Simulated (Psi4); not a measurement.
# Interaction calculation, with input and output: GeNH4 (charge −1) (part 1 of 2)

The run: interaction calculation of GeNH4, charge −1. Method and program: SAPT2+(3)/cc-pVDZ, RHF (Psi4 1.11).

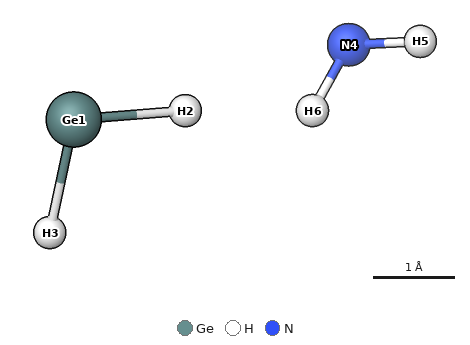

**Figure 1.** The input geometry (ball-and-stick view, seen at a tilt; atoms are numbered from 1 in the order of the input). Sticks mark near contacts. Bond lengths as drawn: Ge–H 1.59 Å and H–N 1.03 Å.

The input (job.dat)
```
memory 1600 mb

molecule dimer {
  0 1
  Ge    -0.570100     0.405100    -0.263700
  H      0.783000     0.743600     0.509000
  H     -0.212900    -1.148700    -0.245300
  --
  -1 1
  N      3.074140     1.770330     1.264300
  H      3.050040     2.213240     2.191010
  H      2.422450     0.986080     1.390080
  symmetry c1
  no_reorient
  no_com
}

set basis cc-pVDZ
set reference rhf
set scf_type df
set freeze_core true
set df_basis_scf def2-universal-jkfit

energy_value, wavefunction = energy('sapt2+(3)', return_wfn=True)
```

Command:
```bash
psi4 job.dat job.out -n 1
```

The program's output
```
Psi4 1.11 release

   => Loading Basis Set <=

    Name: CC-PVDZ
    Role: ORBITAL
    Keyword: BASIS

   => Loading Basis Set <=

    Name: CC-PVDZ
    Role: ORBITAL
    Keyword: BASIS

  //>>>>>>>>>>>>>>>>>>>>>>>>>>>>>>>>>>>//
  //              Dimer HF             //
  //<<<<<<<<<<<<<<<<<<<<<<<<<<<<<<<<<<<//

   => Loading Basis Set <=

    Name: CC-PVDZ
    Role: ORBITAL
    Keyword: BASIS

         ---------------------------------------------------------
                                   SCF
                              RHF Reference
                        1 Threads,   1525 MiB Core
         ---------------------------------------------------------

  ==> Geometry <==

    Molecular point group: c1
    Full point group: C1

    Geometry (in Angstrom), charge = -1, multiplicity = 1:

       Center              X                  Y                   Z               Mass
    ------------   -----------------  -----------------  -----------------  -----------------
         GE          -0.570100000000     0.405100000000    -0.263700000000    73.921177761000
         H            0.783000000000     0.743600000000     0.509000000000     1.007825032230
         H           -0.212900000000    -1.148700000000    -0.245300000000     1.007825032230
         N            3.074140000000     1.770330000000     1.264300000000    14.003074004430
         H            3.050040000000     2.213240000000     2.191010000000     1.007825032230
         H            2.422450000000     0.986080000000     1.390080000000     1.007825032230

  Running in c1 symmetry.

  Rotational constants: A =      0.52640  B =      0.07036  C =      0.06245 [cm^-1]
  Rotational constants: A =  15781.22080  B =   2109.46260  C =   1872.27251 [MHz]
  Nuclear repulsion =   68.728192095924470

  Charge       = -1
  Multiplicity = 1
  Electrons    = 44
  Nalpha       = 22
  Nbeta        = 22

  ==> Algorithm <==

  SCF Algorithm Type is DF.
  DIIS enabled.
  MOM disabled.
  Fractional occupation disabled.
  Guess Type is SAD.
  Energy threshold   = 1.00e-08
  Density threshold  = 1.00e-08
  Integral threshold = 1.00e-12

  ==> Primary Basis <==

  Basis Set: CC-PVDZ
    Blend: CC-PVDZ
    Number of shells: 29
    Number of basis functions: 61
    Number of Cartesian functions: 64
    Spherical Harmonics?: true
    Max angular momentum: 2

   => Loading Basis Set <=

    Name: DEF2-UNIVERSAL-JKFIT
    Role: JKFIT
    Keyword: DF_BASIS_SCF

  ==> Integral Setup <==

  DFHelper Memory: AOs need 0.014 GiB; user supplied 1.118 GiB.
  SCF_SUBTYPE=INCORE selected. In-core MEM_DF algorithm will be used.
  Using in-core AOs.

  ==> MemDFJK: Density-Fitted J/K Matrices <==

    J tasked:                   Yes
    K tasked:                   Yes
    wK tasked:                   No
    Memory [MiB]:              1144
    Algorithm:                 Core
    Schwarz Cutoff:           1E-12
    Mask sparsity (%):       0.6987
    Fitting Condition:        1E-10

   => Auxiliary Basis Set <=

  Basis Set: DEF2-UNIVERSAL-JKFIT
    Blend: DEF2-UNIVERSAL-JKFIT
    Number of shells: 109
    Number of basis functions: 415
    Number of Cartesian functions: 544
    Spherical Harmonics?: true
    Max angular momentum: 5

  Minimum eigenvalue in the overlap matrix is 1.5624195710E-02.
  Reciprocal condition number of the overlap matrix is 3.9540091772E-03.
    Using symmetric orthogonalization.

  ==> Pre-Iterations <==

  SCF Guess: Superposition of Atomic Densities via on-the-fly atomic UHF (no occupation information).

   -------------------------
    Irrep   Nso     Nmo
   -------------------------
     A         61      61
   -------------------------
    Total      61      61
   -------------------------

  ==> Iterations <==

                           Total Energy        Delta E     RMS |[F,P]|

   @DF-RHF iter SAD: -2126.70050886668469   -2.12670e+03   0.00000e+00
   @DF-RHF iter   1: -2131.28631257233292   -4.58580e+00   1.82002e-02 ADIIS/DIIS
   @DF-RHF iter   2: -2131.84356667727343   -5.57254e-01   7.36671e-03 ADIIS/DIIS
   @DF-RHF iter   3: -2131.92387475605119   -8.03081e-02   1.33308e-03 ADIIS/DIIS
   @DF-RHF iter   4: -2131.92737697260236   -3.50222e-03   3.07310e-04 ADIIS/DIIS
   @DF-RHF iter   5: -2131.92768394741188   -3.06975e-04   5.17425e-05 DIIS
   @DF-RHF iter   6: -2131.92770410905177   -2.01616e-05   1.26690e-05 DIIS
   @DF-RHF iter   7: -2131.92770639403398   -2.28498e-06   4.94572e-06 DIIS
   @DF-RHF iter   8: -2131.92770714404469   -7.50011e-07   3.03616e-06 DIIS
   @DF-RHF iter   9: -2131.92770762635246   -4.82308e-07   2.07808e-06 DIIS
   @DF-RHF iter  10: -2131.92770801249117   -3.86139e-07   1.05877e-06 DIIS
   @DF-RHF iter  11: -2131.92770812320032   -1.10709e-07   3.42448e-07 DIIS
   @DF-RHF iter  12: -2131.92770813227344   -9.07312e-09   1.02641e-07 DIIS
   @DF-RHF iter  13: -2131.92770813280322   -5.29781e-10   3.66776e-08 DIIS
   @DF-RHF iter  14: -2131.92770813284869   -4.54747e-11   1.08999e-08 DIIS
   @DF-RHF iter  15: -2131.92770813285006   -1.36424e-12   4.78389e-09 DIIS
  Energy and wave function converged.

  ==> Post-Iterations <==

    Orbital Energies [Eh]
    ---------------------

    Doubly Occupied:

       1A   -405.162503     2A    -52.063599     3A    -46.152996
       4A    -46.151147     5A    -46.150515     6A    -15.158990
       7A     -7.076818     8A     -5.054782     9A     -5.046919
      10A     -5.043697    11A     -1.521902    12A     -1.518342
      13A     -1.514435    14A     -1.508051    15A     -1.504119
      16A     -0.713174    17A     -0.535418    18A     -0.298051
      19A     -0.241007    20A     -0.197966    21A     -0.094192
      22A     -0.009381

    Virtual:

      23A      0.135875    24A      0.280959    25A      0.340659
      26A      0.456133    27A      0.504911    28A      0.553389
      29A      0.571954    30A      0.601319    31A      0.669282
      32A      0.688672    33A      0.691026    34A      0.692887
      35A      0.775750    36A      0.885787    37A      1.029035
      38A      1.059547    39A      1.179354    40A      1.196549
      41A      1.329279    42A      1.400579    43A      1.422471
      44A      1.663185    45A      1.726498    46A      1.767411
      47A      1.817771    48A      1.824329    49A      1.864691
      50A      1.910479    51A      1.954596    52A      2.193019
      53A      2.253894    54A      2.311971    55A      2.624462
      56A      2.628432    57A      2.878639    58A      2.915728
      59A      3.135440    60A      3.402885    61A      3.689068

    Final Occupation by Irrep:
              A
    DOCC [    22 ]
    NA   [    22 ]
    NB   [    22 ]

  @DF-RHF Final Energy: -2131.92770813285006

   => Energetics <=

    Nuclear Repulsion Energy =             68.7281920959244701
    One-Electron Energy =               -3115.8757963412463141
    Two-Electron Energy =                 915.2198961124717016
    Total Energy =                      -2131.9277081328500572

Computation Completed

Properties will be evaluated at   0.000000,   0.000000,   0.000000 [a0]

Properties computed using the SCF density matrix

 Multipole Moments:

 ------------------------------------------------------------------------------------
     Multipole            Electronic (a.u.)      Nuclear  (a.u.)        Total (a.u.)
 ------------------------------------------------------------------------------------

 L = 1.  Multiply by 2.5417464519 to convert [e a0] to [Debye]
 Dipole X            :        -22.7904534           17.6091672           -5.1812862
 Dipole Y            :        -56.2232444           53.1952802           -3.0279642
 Dipole Z            :         -9.7532184            8.0436004           -1.7096181
 Magnitude           :                                                    6.2399589

 ------------------------------------------------------------------------------------

	total time  =          5 seconds =       0.08 minutes

  //>>>>>>>>>>>>>>>>>>>>>>>>>>>>>>>>>>>//
  //            Monomer A HF           //
  //<<<<<<<<<<<<<<<<<<<<<<<<<<<<<<<<<<<//

  ==> Geometry <==

    Molecular point group: c1
    Full point group: C1

    Geometry (in Angstrom), charge = 0, multiplicity = 1:

       Center              X                  Y                   Z               Mass
    ------------   -----------------  -----------------  -----------------  -----------------
         GE          -0.570100000000     0.405100000000    -0.263700000000    73.921177761000
         H            0.783000000000     0.743600000000     0.509000000000     1.007825032230
         H           -0.212900000000    -1.148700000000    -0.245300000000     1.007825032230
      Gh(N)           3.074140000000     1.770330000000     1.264300000000    14.003074004430
      Gh(H)           3.050040000000     2.213240000000     2.191010000000     1.007825032230
      Gh(H)           2.422450000000     0.986080000000     1.390080000000     1.007825032230

  Running in c1 symmetry.

  Rotational constants: A =      0.52640  B =      0.07036  C =      0.06245 [cm^-1]
  Rotational constants: A =  15781.22080  B =   2109.46260  C =   1872.27251 [MHz]
  Nuclear repulsion =   21.473702028079792

  Charge       = 0
  Multiplicity = 1
  Electrons    = 34
  Nalpha       = 17
  Nbeta        = 17

  ==> Iterations <==

                           Total Energy        Delta E     RMS |[F,P]|

   @DF-RHF iter SAD: -2071.80538890438129   -2.07181e+03   0.00000e+00
   @DF-RHF iter   1: -2075.96061342154826   -4.15522e+00   1.54581e-02 ADIIS/DIIS
   @DF-RHF iter   2: -2076.41866118048756   -4.58048e-01   4.27964e-03 ADIIS/DIIS
   @DF-RHF iter   3: -2076.44303933170431   -2.43782e-02   3.37636e-04 ADIIS/DIIS
   @DF-RHF iter   4: -2076.44357802676859   -5.38695e-04   6.31032e-05 DIIS
   @DF-RHF iter   5: -2076.44360644023209   -2.84135e-05   1.23345e-05 DIIS
   @DF-RHF iter   6: -2076.44360759880919   -1.15858e-06   1.91857e-06 DIIS
   @DF-RHF iter   7: -2076.44360762590850   -2.70993e-08   2.84566e-07 DIIS
   @DF-RHF iter   8: -2076.44360762650240   -5.93900e-10   3.44016e-08 DIIS
   @DF-RHF iter   9: -2076.44360762651286   -1.04592e-11   7.42437e-09 DIIS
  Energy and wave function converged.

  ==> Post-Iterations <==

    Final Occupation by Irrep:
              A
    DOCC [    17 ]
    NA   [    17 ]
    NB   [    17 ]

  @DF-RHF Final Energy: -2076.44360762651286

   => Energetics <=

    Nuclear Repulsion Energy =             21.4737020280797921
    One-Electron Energy =               -2938.0893710862505941
    Two-Electron Energy =                 840.1720614316577667
    Total Energy =                      -2076.4436076265128577

Computation Completed

Properties will be evaluated at   0.000000,   0.000000,   0.000000 [a0]

Properties computed using the SCF density matrix

 Multipole Moments:

 ------------------------------------------------------------------------------------
     Multipole            Electronic (a.u.)      Nuclear  (a.u.)        Total (a.u.)
 ------------------------------------------------------------------------------------

 L = 1.  Multiply by 2.5417464519 to convert [e a0] to [Debye]
 Dipole X            :         33.3801011          -33.3973188           -0.0172177
 Dipole Y            :        -23.7219855           23.7313697            0.0093842
 Dipole Z            :         15.4395904          -15.4479442           -0.0083538
 Magnitude           :                                                    0.0213142
```

Run time: the Psi4 run behind this (6 atoms in its input) needed 14 s on one thread of Intel Xeon Platinum 8259CL (Skylake/Cascade Lake). The host was shared with other jobs, which can slow a run.
